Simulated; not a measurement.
# Moving the knobs of a GW run on CaI2 (2H monolayer)

Aim: change settings of a G0W0 run on CaI2 (2H monolayer) and see what moves.

Calculated with an electronic-structure code; G0W0 on PBE, plane waves, PAW.

In doubt: GW ran without a cut-off Coulomb interaction for the vacuum (step 4), so the values of those runs are not to be relied on.

### 1. Set-up

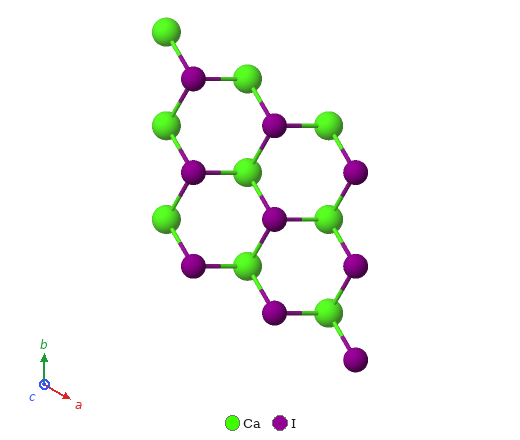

Start, viewed from above; calcium green, iodine purple. 3×3×1 cells are drawn.

The cell holds 3 atoms: 1 Ca and 2 I. Its edges and angles: a = 4.377 Å, b = 4.377 Å, c = 31.000 Å, α = 90.0°, β = 90.0°, γ = 120.0°. Vacuum lies along c.

The structure was relaxed with PBE. The runs that relaxed it are not among those shown. Spin-orbit coupling is left out unless a step names it. The default PAW set here is soft_2. Its files were made with PBE. The Coulomb interaction is cut off across the vacuum.

### 2. The base run: 3×3×1 mesh, 317 empty bands, screening to 42 eV

Now the one-shot GW correction: screening in the RPA, then the self-energy of the levels asked for.

Contents of input.yaml:

```yaml
crystal:
  lattice:
    - [4.3768936051, 0.0, 0.0]
    - [-2.1884468026, 3.7905010517, 0.0]
    - [0.0, 0.0, 31.0]
  atoms:
    - { symbol: Ca, position: [0.3333333333, 0.6666666667, 0.5] }
    - { symbol: I, position: [0.6666666667, 0.3333333333, 0.5627600542] }
    - { symbol: I, position: [0.6666666667, 0.3333333333, 0.4372399458] }
  periodic: [true, true, false]
kpoints:
  mp_grid: { grid: [3, 3, 1] }
hamiltonian:
  xc: pbe
scf:
  occupations: { method: fixed }
gw:
  n_empty_bands: 317
  ecut_chi: 42.0
  qp_bands: [v2, c2]
  qp_kpoints: band_edges
  screening: { model: contour_deformation }
```

Started as:

```console
> dft run input.yaml --threads 4 --pin off --max-ram 13824MiB --backend cpu --events-out ev --progress --plain --runs-dir out
```

Numbers of over 12 decimals in the logs are rounded to 6 here.

The log of the run:

```text
Engine: dft, aarch64-unknown-linux-gnu
Pseudopotentials: kind: paw
Pseudopotential: Ca, paw, valence charge 10, recommended cutoff 420 eV (normal), Ca.paw
Pseudopotential: I, paw, valence charge 17, recommended cutoff 420 eV (normal), I.paw
Functional definition: PBE
  parameter kappa = 0.804
  parameter beta = 0.066725
  exchange = pbe_x(kappa = kappa, mu = beta*pi^2/3)
  correlation = pbe_c(beta = beta)
Crystal: 3 atoms, lattice volume = 514.309 Å³
Basis set: ecut = 420 eV, 10129 PW (Γ)
Bands: 27, of which v1, the nominal top of the filled ones, is band 22 counted from 1 (21 counted from 0)
Symmetry: 12 space group operations
Space group: P-6m2 (ITA 187), of the structure as read, at distance tolerance 8.0e-5 Å
k-points: 3 of 9 (time reversal used)
Non-local potential: Ca, projectors of the file, l = 0: 3, l = 1: 2, l = 2: 2
Non-local potential: I, projectors of the file, l = 0: 2, l = 1: 2, l = 2: 2, l = 3: 2
PAW form: soft (Blöchl's): semilocal exchange-correlation on the pseudo side does not see the compensation charge
PAW one-centre angular grid: Ca, 110 points (default); XC on 64 Gauss nodes
PAW one-centre angular grid: I, 590 points (default); XC on 64 Gauss nodes
Initial density: superposition of atomic densities (neutral atoms: chi_scale 0, normalization atom), corrected by the library's trained network
Initial wavefunctions: pseudopotential atomic-orbital guess
Functional: x = pbe(κ = 0.804, μ = 0.219515), c = pbe(β = 0.066725)
SCF iter   1: F=—  HF=-16847.243831 eV  |F-HF|=—  |Δ(HF+E_count)|=         —  Δρ=6.70e-4  dr2=8.46e-3  ethr=1.77e-3  ⟨swp⟩=10.3  Hψ=473  notcnv=0  defer=9
preconditioner: auto → Resta (q_TF=auto, 1.811 Å⁻¹)  ε∞=1.5  [insulator: Δε(μ)=3.431 eV  Ē_g=8.975 eV  n_scr=58 (ndim 8)  ℏωp=6.5 eV  f_vac=0.750  ε∞_Penn≈1.5  vacuum switching on, ρ_ref=5.8e-3 e/Å³]
SCF iter   2: F=—  HF=-16847.243134 eV  |F-HF|=—  |Δ(HF+E_count)|=   6.97e-4  Δρ=2.85e-4  dr2=7.47e-4  ethr=1.92e-5  ⟨swp⟩=6.0  Hψ=220  notcnv=0  defer=10
SCF iter   3: F=—  HF=-16847.243653 eV  |F-HF|=—  |Δ(HF+E_count)|=   5.20e-4  Δρ=1.46e-4  dr2=1.72e-4  ethr=1.70e-6  ⟨swp⟩=4.7  Hψ=194  notcnv=0  defer=9
SCF iter   4: F=—  HF=-16847.244366 eV  |F-HF|=—  |Δ(HF+E_count)|=   7.13e-4  Δρ=4.72e-5  dr2=2.47e-5  ethr=3.90e-7  ⟨swp⟩=2.7  Hψ=125  notcnv=0  defer=9
SCF iter   5: F=—  HF=-16847.244454 eV  |F-HF|=—  |Δ(HF+E_count)|=   8.80e-5  Δρ=1.59e-5  dr2=4.47e-6  ethr=5.62e-8  ⟨swp⟩=3.3  Hψ=127  notcnv=0  defer=9
SCF iter   6: F=-16847.244456 eV  HF=-16847.244456 eV  |F-HF|=1.09e-7  |Δ(HF+E_count)|=   1.77e-6  Δρ=2.94e-6  dr2=7.39e-8  ethr=2.27e-10  ⟨swp⟩=24.7  Hψ=762  notcnv=0
SCF 1 converged in 6 iterations: F = -16847.244456 eV  dr2 = 7.39e-8
[...]
NSCF: frozen V_eff on 3 k-points
G₀W₀ screening: q 1/3
[... further progress lines ...]
NSCF: frozen V_eff on 1 k-points
SCF converged after 6 iterations
Free energy (F): -16847.244456 eV
Harris-Foulkes:  -16847.244456 eV  (|F-HF|=1.09e-7)
Internal energy: -16847.244456 eV  (E = F + TS)
E sigma→0 (E₀):  -16847.244456 eV
Fermi energy:    -6.713249 eV
--- Per-component energies (eV) ---
  E_band       = -1419.869164
  E_kinetic    = 654.780595
  E_local      = -65088.760344  (includes V_loc(G=0)·N_el)
  E_nonlocal   = -117.324050
  E_hartree    = 32229.578663
  E_xc         = -393.303898
  E_vxc        = -428.239044  (∫ρ·V_xc dr)
  E_paw        = -10491.858887  (= ΣΔE_a)
  E_vpaw       = -899.467655  (= ΣTr[D̂ρ^β])
  E_aug_tail   = -0.000030  (compensation charges beyond the density's cutoff)
  E_ewald      = 26359.643495
  E_smearing   = -0.000000  (= −TS)
  E_closure    = -0.000000  (closes the sum)
  Σ components = -16847.244456   (vs F -16847.244456, Δ=0.00e0)
--- Band table (eV) ---
  k-point 0: bands = [... 18 lower, -7.0220, -7.0220, -6.7132, -6.7132, -2.5293, -2.3818, -1.8802, -1.8802, ... 1 higher]
  k-point 1: bands = [... 18 lower, -8.0811, -7.2122, -7.1562, -6.9225, -3.2323, -1.6016, -1.4676, -1.4631, ... 1 higher]
  k-point 2: bands = [... 18 lower, -8.2429, -8.1995, -7.9002, -6.8677, -2.7720, -1.7752, -1.1523, -1.0114, ... 1 higher]
--- G₀W₀: contour deformation, 6 samples at zero and on the imaginary axis and 1 off it, 9 q-points, 317 empty bands' worth ---
  eigenvalues of the whole cell's RPA ε∞ on this k-mesh (on a slab, of 1 + 4πα/V) = 1.1691, 1.6924, 1.6924; static W/v taken at q = 0 is 0.691092
  bands read: the sum over 339 bands ends inside a degenerate multiplet in 1 slot, whose members it reads at an even weight; the widest, k=0: bands 339 to 340 (counted from 1) at 1/2 each
  gw.qp_kpoints: band_edges: 3 of 3 stored k-points solved, in 1 pass; an edge of the gap read off the rows below is read off those points alone
  `?` marks the rows in doubt; gw_qp.tsv's column doubts and the gw_qp event give each row's grounds
    ik  band        ε_KS         Σx   Σc(E_QP)       V_xc       Z   E_QP_lin       E_QP  E_QP is
     0    21     -6.7132   -17.4955     1.7857   -14.6705  0.7957    -7.7719    -7.7525  root
     0    22     -6.7132   -17.4955     1.7857   -14.6705  0.7957    -7.7719    -7.7525  root
     0    23     -2.5293    -4.9510    -2.9485    -8.6850  0.8284    -1.7343    -1.7437  root
     0    24     -2.3818    -6.7247    -4.1928   -12.7877  0.7849    -0.4245    -0.5117  root
     1    21     -7.1562   -17.0617     1.8445   -14.1063  0.7907    -8.2910    -8.2671  root
     1    22     -6.9225   -16.8956     1.7969   -13.9896  0.7966    -8.0543    -8.0315  root
     1    23     -3.2323    -5.5561    -3.6845   -10.6794  0.8011    -1.7524    -1.7936  root
     1    24     -1.6016    -7.2190    -4.0924   -13.2829  0.7879     0.4691     0.3699  root
     2    21     -7.9002   -16.4944     2.0674   -13.1392  0.7827    -9.2268    -9.1880  root
     2    22     -6.8677   -17.0383     1.7748   -14.1853  0.7962    -7.9671    -7.9459  root
     2    23     -2.7720    -5.9564    -3.8993   -11.4086  0.7928    -1.1648    -1.2191  root
     2    24     -1.7752    -6.6712    -4.6640   -13.3450  0.7720     0.3587     0.2346  root ?
```

Run time: 48 s. Hardware: 4 threads of Arm Neoverse V1, shared host; peak memory 2.8 GiB.

In the SCF lines HF is the Harris–Foulkes energy and dr2 the Hartree energy of the density residual, in eV; the loop may stop once dr2 is under the threshold and the program's other checks hold. Hψ counts applications of the Hamiltonian.

This step gave:

```yaml
bands_summed: 339
plane_waves_in_the_screening_matrix: 315
q_points_in_the_mesh: 9
g0w0_gap_on_the_mesh: 5.959 eV
k_of_the_valence_top: 0, 0, 0
k_of_the_conduction_bottom: 0, 0.3333, 0
starting_gap_on_the_mesh: 3.481 eV
z_at_the_valence_top: 0.7957
z_at_the_conduction_bottom: 0.8011
least_direct_g0w0_gap_on_the_computed_points: 6.009 eV
```

The gap on the mesh goes from 3.48 eV to 5.96 eV, a correction of +2.48 eV. Between the two edge states, bare exchange in place of the xc potential would open the gap by 7.95 eV, and correlation takes back 5.47 eV.

### 3. Variant: taller cell

The cell differs from the one that the last finished run ended in (c 31.000 → 43.000 Å).

Contents of input.yaml:

```yaml
crystal:
  lattice:
    - [4.3768936051, 0.0, 0.0]
    - [-2.1884468026, 3.7905010517, 0.0]
    - [0.0, 0.0, 43.0]
  atoms:
    - { symbol: Ca, position: [0.3333333333, 0.6666666667, 0.5] }
    - { symbol: I, position: [0.6666666667, 0.3333333333, 0.5452456205] }
    - { symbol: I, position: [0.6666666667, 0.3333333333, 0.4547543795] }
  periodic: [true, true, false]
kpoints:
  mp_grid: { grid: [3, 3, 1] }
hamiltonian:
  xc: pbe
scf:
  occupations: { method: fixed }
gw:
  n_empty_bands: 440
  ecut_chi: 42.0
  qp_bands: [v2, c2]
  qp_kpoints: band_edges
  screening: { model: contour_deformation }
```

The log of the run:

```text
[...]
Crystal: 3 atoms, lattice volume = 713.397 Å³
Basis set: ecut = 420 eV, 14129 PW (Γ)
Bands: 27, of which v1, the nominal top of the filled ones, is band 22 counted from 1 (21 counted from 0)
[... 1 set-up line as in the run before ...]
[...]
k-points: 3 of 9 (time reversal used)
[...]
SCF iter   1: F=—  HF=-16847.243802 eV  |F-HF|=—  |Δ(HF+E_count)|=         —  Δρ=5.57e-4  dr2=7.72e-3  ethr=1.77e-3  ⟨swp⟩=9.7  Hψ=541  notcnv=0  defer=9
[...]
SCF iter   7: F=-16847.244447 eV  HF=-16847.244447 eV  |F-HF|=2.67e-8  |Δ(HF+E_count)|=   1.90e-7  Δρ=1.93e-6  dr2=6.60e-8  ethr=2.27e-10  ⟨swp⟩=39.0  Hψ=685  notcnv=0
SCF 1 converged in 7 iterations: F = -16847.244447 eV  dr2 = 6.60e-8
[...]
NSCF: frozen V_eff on 3 k-points
G₀W₀ screening: q 1/3
[... further progress lines ...]
[...]
SCF converged after 7 iterations
Free energy (F): -16847.244447 eV
[...]
Internal energy: -16847.244447 eV  (E = F + TS)
E sigma→0 (E₀):  -16847.244447 eV
Fermi energy:    -6.713482 eV
[...]
--- Band table (eV) ---
  k-point 0: bands = [... 18 lower, -7.0223, -7.0223, -6.7135, -6.7135, -2.5295, -2.3823, -1.8806, -1.8806, ... 1 higher]
  k-point 1: bands = [... 18 lower, -8.0813, -7.2124, -7.1565, -6.9227, -3.2327, -1.6020, -1.4681, -1.4636, ... 1 higher]
  k-point 2: bands = [... 18 lower, -8.2431, -8.1998, -7.9005, -6.8679, -2.7725, -1.7757, -1.1528, -1.0119, ... 1 higher]
[...]
0    21     -6.7135   -17.4954     1.7839   -14.6704  0.7958    -7.7739    -7.7545  root
     0    22     -6.7135   -17.4954     1.7839   -14.6704  0.7958    -7.7739    -7.7545  root
     0    23     -2.5295    -4.9511    -2.9517    -8.6853  0.8284    -1.7378    -1.7471  root
     0    24     -2.3823    -6.7249    -4.1983   -12.7881  0.7849    -0.4309    -0.5174  root
     1    21     -7.1565   -17.0616     1.8426   -14.1063  0.7908    -8.2932    -8.2692  root
     1    22     -6.9227   -16.8955     1.7925   -13.9896  0.7967    -8.0591    -8.0361  root
     1    23     -3.2327    -5.5563    -3.6878   -10.6796  0.8011    -1.7563    -1.7972  root
     1    24     -1.6020    -7.2194    -4.0959   -13.2834  0.7879     0.4649     0.3661  root
     2    21     -7.9005   -16.4943     2.0658   -13.1391  0.7828    -9.2288    -9.1899  root
     2    22     -6.8679   -17.0383     1.7703   -14.1853  0.7963    -7.9720    -7.9505  root
     2    23     -2.7725    -5.9565    -3.9011   -11.4089  0.7929    -1.1672    -1.2213  root
     2    24     -1.7757    -6.6715    -4.6688   -13.3454  0.7721     0.3529     0.2294  root ?
```

It took 1.9 min on 4 threads; peak memory 4.8 GiB; 7.1 min of CPU time.

The G0W0 gap on the mesh is 5.957 eV.

Against the base:

```tsv
setting	base	variant
empty bands	317	440
cell height (Å)	31.0	43.0
```

```tsv
quantity	variant	base
starting gap on the mesh	3.481	3.481
G0W0 gap on the mesh	5.957	5.959
least direct G0W0 gap on the computed points	6.007	6.009
Z at the valence top	0.796	0.796
Z at the conduction bottom	0.801	0.801
```

### 4. Variant: repeated sheets, Coulomb interaction not cut

The cell differs from the one that the last finished run ended in (c 43.000 → 15.900 Å).

Contents of input.yaml:

```yaml
crystal:
  lattice:
    - [4.3768936051, 0.0, 0.0]
    - [-2.1884468026, 3.7905010517, 0.0]
    - [0.0, 0.0, 15.9]
  atoms:
    - { symbol: Ca, position: [0.3333333333, 0.6666666667, 0.5] }
    - { symbol: I, position: [0.6666666667, 0.3333333333, 0.6223623698] }
    - { symbol: I, position: [0.6666666667, 0.3333333333, 0.3776376302] }
  periodic: [true, true, true]
kpoints:
  mp_grid: { grid: [3, 3, 1] }
hamiltonian:
  xc: pbe
scf:
  occupations: { method: fixed }
gw:
  n_empty_bands: 163
  ecut_chi: 42.0
  qp_bands: [v2, c2]
  qp_kpoints: band_edges
  screening: { model: contour_deformation }
```

The log of the run:

```text
[...]
Crystal: 3 atoms, lattice volume = 263.791 Å³
Basis set: ecut = 420 eV, 5219 PW (Γ)
Bands: 27, of which v1, the nominal top of the filled ones, is band 22 counted from 1 (21 counted from 0)
[... 1 set-up line as in the run before ...]
[...]
k-points: 3 of 9 (time reversal used)
[...]
SCF iter   1: F=—  HF=-16847.243675 eV  |F-HF|=—  |Δ(HF+E_count)|=         —  Δρ=9.64e-4  dr2=9.58e-3  ethr=1.77e-3  ⟨swp⟩=7.3  Hψ=368  notcnv=0  defer=8
[...]
SCF iter   6: F=-16847.244455 eV  HF=-16847.244455 eV  |F-HF|=4.06e-9  |Δ(HF+E_count)|=   2.53e-7  Δρ=1.20e-6  dr2=4.87e-9  ethr=2.27e-10  ⟨swp⟩=16.7  Hψ=489  notcnv=0
SCF 1 converged in 6 iterations: F = -16847.244455 eV  dr2 = 4.87e-9
[...]
G₀W₀ screening: q 1/3
[... further progress lines ...]
[...]
SCF converged after 6 iterations
Free energy (F): -16847.244455 eV
[...]
Internal energy: -16847.244455 eV  (E = F + TS)
E sigma→0 (E₀):  -16847.244455 eV
Fermi energy:    -1.761871 eV
[...]
--- Band table (eV) ---
  k-point 0: bands = [... 18 lower, -2.0706, -2.0706, -1.7619, -1.7619, 2.4204, 2.5690, 3.0712, 3.0712, ... 1 higher]
  k-point 1: bands = [... 18 lower, -3.1297, -2.2608, -2.2048, -1.9711, 1.7191, 3.3502, 3.4833, 3.4883, ... 1 higher]
  k-point 2: bands = [... 18 lower, -3.2915, -3.2482, -2.9488, -1.9163, 2.1793, 3.1761, 3.7991, 3.9398, ... 1 higher]
[...]
0    21     -1.7619   -17.5491     1.9379   -14.6704  0.7914    -2.7183    -2.7025  root
     0    22     -1.7619   -17.5491     1.9379   -14.6704  0.7914    -2.7183    -2.7025  root
     0    23      2.4204    -4.8867    -3.0223    -8.6633  0.8238     3.1835     3.1748  root
     0    24      2.5690    -6.6693    -4.2645   -12.7765  0.7808     4.4960     4.4117  root
     1    21     -2.2048   -17.1003     1.9893   -14.1063  0.7865    -3.2289    -3.2095  root
     1    22     -1.9711   -17.0195     1.9722   -13.9896  0.7919    -3.0496    -3.0287  root
     1    23      1.7191    -5.5312    -3.7473   -10.6795  0.7969     3.1593     3.1200  root
     1    24      3.3502    -7.2068    -4.1520   -13.2918  0.7837     5.3785     5.2833  root
     2    21     -2.9488   -16.5503     2.2153   -13.1391  0.7785    -4.1776    -4.1446  root
     2    22     -1.9163   -17.1496     1.9458   -14.1853  0.7916    -2.9538    -2.9348  root
     2    23      2.1793    -5.9412    -3.9549   -11.4087  0.7887     3.7437     3.6919  root
     2    24      3.1761    -6.6596    -4.7179   -13.3450  0.7681     5.2623     5.1435  root ?
```

The job ended after 9.4 s (4 threads; peak memory 1 GiB; 33 s of CPU time).

Against the base:

```tsv
setting	base	variant
empty bands	317	163
cell height (Å)	31.0	15.9
Coulomb cut-off	across the vacuum	none
```

```tsv
quantity	variant	base
starting gap on the mesh	3.481	3.481
G0W0 gap on the mesh	5.823	5.959
least direct G0W0 gap on the computed points	5.877	6.009
Z at the valence top	0.791	0.796
Z at the conduction bottom	0.797	0.801
```

### 5. Summary of results

```json
{"base": "5.96 eV, 48 s", "taller cell": "5.96 eV, 1.9 min", "repeated sheets, Coulomb interaction not cut": "5.82 eV, 9.4 s"}
```

Taller cell: the gap moves by −0.002 eV and the time by a factor of 2.3. The variant differs from the base in empty bands and cell height together, so the change can't be laid to one of them. Repeated sheets, Coulomb interaction not cut: the gap moves by −0.14 eV and the time by a factor of 0.20; such settings are too crude to quote. The variant differs from the base in empty bands, cell height and Coulomb cut-off together, so the change can't be laid to one of them. All runs here use a coarse mesh and modest cutoffs; they test settings and are not final values. The mesh in the plane is coarse for a sheet; gap and any exciton binding can still move on denser ones. The many-body steps are scalar-relativistic: spin-orbit coupling is not in them.

[Paths, hosts, dates, memory and timing lines, banners, echoed tables and standing remarks are left out of the program output.]

[Logs are printed without paths, hosts, clocks, repeated set-up lines and the standing remarks that a program may print on its own settings, such as how far it seeks lower states.]

[Runs of the session that timed out or met a known fault of the program may be left out.]

[Cells called generated may have been cut or substituted from an entry of the Crystallography Open Database or the Materials Project.]

[Hosts, paths, dates, database ids (printed as entryN), source tags and the programs' standing remarks are cut or masked in the printed files.]
